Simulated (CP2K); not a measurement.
# The C K edge of cyanoketene in the gas phase

The C K edge of one free molecule of cyanoketene (C₃HNO), computed by linear-response time-dependent DFT in CP2K (PBE with 45 % exact exchange, aug-cc-pVDZ basis) at a relaxed geometry; the core level is corrected by the GW2X method. Each line is drawn as a Gaussian of 0.5 eV full width. Dashed lines mark the ionisation thresholds.

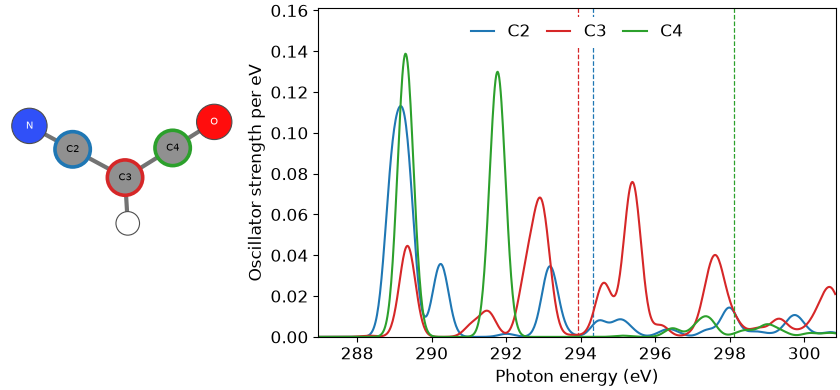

The first maxima lie at 289.2 eV for C2 (bonded to C and N), 289.3 eV for C4 (bonded to C and O) and 289.4 eV for C3 (bonded to two C and H). The level of C4 is the deepest: its ionisation energy, 298.1 eV, exceeds that of C3 by 4.2 eV. C 1s lines computed in this way lie anywhere from about right to 2.5 eV too high, depending on the molecule; vibrations are left out. Past the threshold the finite basis replaces the continuum by separate lines, which shouldn't be read one by one.

Run time: 24 s on 2 threads of Arm Neoverse V1, shared host (CP2K, core-level spectrum, PBEh(45%), all-electron, C3HNO, 6 atoms, basis aug-cc-pVDZ).
